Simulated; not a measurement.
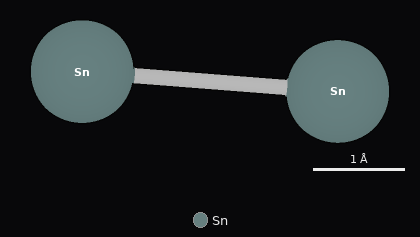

**Figure 1.** The input geometry (ball-and-stick view, seen at a tilt). Sticks mark near contacts.

**Geometry relaxation, with input and output: Sn2 (charge +1)**

Sn2, charge +1, multiplicity 4, computed with UKS PBE0-D4/def2-TZVPP.

### The input
```yaml
crystal:
  periodic: [false, false, false]
  atoms:
    - { symbol: Sn, position_ang: [0.0, 0.0, -0.07810409] }
    - { symbol: Sn, position_ang: [0.0, 0.0, 2.76233409] }
magnetization:
  spin_polarized: true
  initial_magnetization: 3
total_charge: 1
basis:
  gaussian: { orbitals: def2-TZVPP }
hamiltonian:
  xc: pbe0
  dispersion: d4
relax:
  f_tol: 0.002
  max_steps: 150
```

Run on 2 threads of Intel Xeon (Sapphire Rapids), 64 GiB of memory available, shared host.

Run as:
```bash
dft run input.yaml --threads 2 --pin off --max-ram 5120MiB --backend cpu --events-out ev --progress --plain --runs-dir out
```

### The program's output
```
The last accepted step is kept in [file] (removed where the run ends without a failure and the disk answers)
Engine: dft, x86_64-unknown-linux-gnu
Functional definition: PBE0
  parameter a = 0.25
  parameter kappa = 0.804
  parameter beta = 0.06672455060314922
  exchange = (1 - a)*pbe_x(kappa = kappa, mu = beta*pi^2/3) + a*exact_x
  correlation = pbe_c(beta = beta)
1054 factors; integrals over basis functions are off by at most 2.6e-4 eV
mean field evaluation 1: about -11655.3322 eV, gradient 1.3e1 eV
mean field evaluation 2: about -11655.3050 eV, gradient 1.5e1 eV
mean field evaluation 4: about -11656.0461 eV, gradient 2.9e-1 eV
mean field evaluation 8: about -11656.0705 eV, gradient 3.9e-3 eV
mean field evaluation 16: about -11655.2466 eV, gradient 3.5e0 eV
mean field -11656.07054959 eV, -428.3526919289 hartree, gradient 3.6e-6 eV, S^2 3.752776; 1 other end points of the search recorded, 0 dependent functions left out
the calculation of the forces begins
reference -11656.07058403 eV, -428.3526931948 hartree; 23, 20 occupied and 77, 80 virtual orbitals, 1054 factors
relax step   1: F+E_penalty+E_count = -11656.11826017 eV  Δ(F+E_penalty+E_count) = +0.000e0 eV  max|allowed force component| = 3.702e-1 eV/Å  Δτ_max = 0.0000 Å  (36 SCF iters, accepted)
these checks for a lower state are left out or cut short: starts, cluster_reference, orbital_swaps, neighbouring_geometries, increment
1054 factors; integrals over basis functions are off by at most 2.3e-4 eV
mean field -11656.08230176 eV, -428.3531238135 hartree, gradient 2.1e-5 eV, S^2 3.752807; 0 other end points of the search recorded, 0 dependent functions left out
the calculation of the forces begins
reference -11656.08233624 eV, -428.3531250804 hartree; 23, 20 occupied and 77, 80 virtual orbitals, 1054 factors
relax step   2: F+E_penalty+E_count = -11656.13010527 eV  Δ(F+E_penalty+E_count) = -1.185e-2 eV  max|allowed force component| = 5.683e-2 eV/Å  Δτ_max = 0.0271 Å  (36 SCF iters, accepted)
these checks for a lower state are left out or cut short: starts, cluster_reference, orbital_swaps, neighbouring_geometries, increment
1054 factors; integrals over basis functions are off by at most 2.3e-4 eV
mean field evaluation 32: about -11656.0825 eV, gradient 1.6e-3 eV
mean field -11656.08253299 eV, -428.3531323108 hartree, gradient 2.1e-5 eV, S^2 3.752812; 0 other end points of the search recorded, 0 dependent functions left out
the calculation of the forces begins
reference -11656.08256747 eV, -428.3531335779 hartree; 23, 20 occupied and 77, 80 virtual orbitals, 1054 factors
relax step   3: F+E_penalty+E_count = -11656.13035253 eV  Δ(F+E_penalty+E_count) = -2.473e-4 eV  max|allowed force component| = 6.854e-3 eV/Å  Δτ_max = 0.0049 Å  (37 SCF iters, accepted)
these checks for a lower state are left out or cut short: starts, cluster_reference, orbital_swaps, neighbouring_geometries, increment
1054 factors; integrals over basis functions are off by at most 2.3e-4 eV
mean field -11656.08253841 eV, -428.3531325102 hartree, gradient 3.3e-5 eV, S^2 3.752812; 0 other end points of the search recorded, 0 dependent functions left out
the calculation of the forces begins
reference -11656.08257289 eV, -428.3531337773 hartree; 23, 20 occupied and 77, 80 virtual orbitals, 1054 factors
relax step   4: F+E_penalty+E_count = -11656.13035601 eV  Δ(F+E_penalty+E_count) = -3.479e-6 eV  max|allowed force component| = 1.055e-3 eV/Å  Δτ_max = 0.0006 Å  (25 SCF iters, accepted)
```

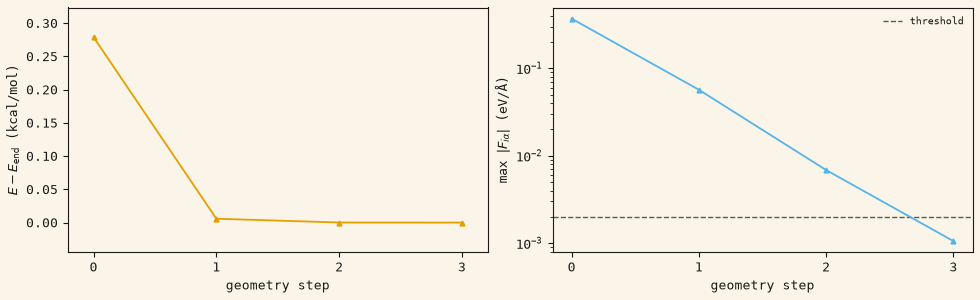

**Figure 2.** Progress of the relaxation, step by step (the first geometry is step 0 here and step 1 in the log).

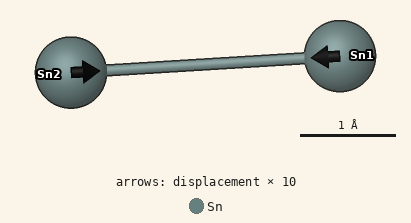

**Figure 3.** The starting structure with the displacements as black arrows, magnified 10 times (ball-and-stick view, seen at a tilt). The two geometries are laid on each other by the best rigid fit. The largest moves after the best rigid fit, 0.031 Å, are those of Sn1 and Sn2. Distances before and after: Sn1–Sn2 2.840 → 2.778 Å. After 3 geometry steps the energy has fallen by 0.28 kcal/mol. Largest force component: 0.37 eV/Å at the start, 0.0011 eV/Å at the end. (Atoms are counted from 1 in the order of the input.)

```
1054 factors; integrals over basis functions are off by at most 2.3e-4 eV
mean field -11656.08253841 eV, -428.3531325102 hartree, gradient 3.3e-5 eV, S^2 3.752812; 2 other end points of the search recorded, 0 dependent functions left out
the calculation of the forces begins
reference -11656.08257289 eV, -428.3531337773 hartree; 23, 20 occupied and 77, 80 virtual orbitals, 1054 factors
Total energy: -11656.13039048 eV, -428.3548910413 hartree
Atom 0 at     0.000000    -0.000000    -0.046710 Å, force     0.000000    -0.000000     0.001055 eV/Å
Atom 1 at    -0.000000     0.000000     2.730940 Å, force    -0.000000     0.000000    -0.001055 eV/Å
Dipole moment:    -0.000000     0.000000    -0.000000 e Å
```

### Trajectory as extended XYZ (Å, eV, eV/Å), 4 frames, from step=1 to step=4
```
2
Properties=species:S:1:pos:R:3:forces:R:3 step=1 energy=-11656.11826
Sn    0.0000    0.0000   -0.0781    0.0000   0.0000   0.3702
Sn    0.0000    0.0000    2.7623    0.0000   0.0000  -0.3702
2
Properties=species:S:1:pos:R:3:forces:R:3 step=2 energy=-11656.13011
Sn    0.0000    0.0000   -0.0510    0.0000   0.0000   0.0568
Sn    0.0000    0.0000    2.7353    0.0000   0.0000  -0.0568
2
Properties=species:S:1:pos:R:3:forces:R:3 step=3 energy=-11656.13035
Sn    0.0000    0.0000   -0.0461    0.0000   0.0000  -0.0069
Sn    0.0000    0.0000    2.7303    0.0000   0.0000   0.0069
2
Properties=species:S:1:pos:R:3:forces:R:3 step=4 energy=-11656.13036
Sn    0.0000    0.0000   -0.0467    0.0000   0.0000   0.0011
Sn    0.0000    0.0000    2.7309    0.0000   0.0000  -0.0011
```

### Results in brief

- outcome: converged
- total energy: −11656.1304 eV
- mean-field energy: −11656.0826 eV
- ⟨S²⟩: 3.753
- SCF solution under orbital rotations: stable
- largest force (length of the vector) at the end: 0.001 eV/Å
- wall time: 11 s (CPU time 21 s)
- peak memory: 0.29 GiB
